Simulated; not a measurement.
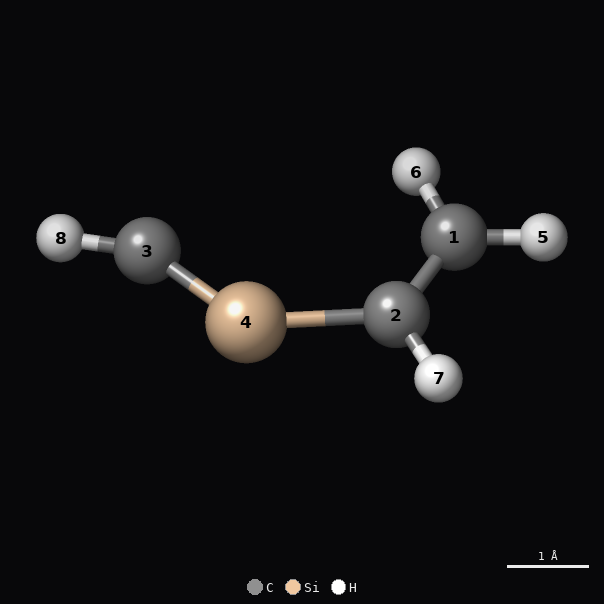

The atoms are numbered. The geometry was computed by an optimisation with PBE-D4/def2-SVP. No frequency run is at hand to confirm it as a minimum.

List the bonds and their lengths.

```csv
bond,length (Å)
C1–C2,1.352
C1–H5,1.104
C1–H6,1.101
C2–Si4,1.861
C2–H7,1.104
C3–Si4,1.655
C3–H8,1.097
```

Cost: the run behind this (8 atoms in its input) took 18 s of wall time on 2 threads of AMD EPYC 7B13. The host was shared with other jobs. The program was a development build.
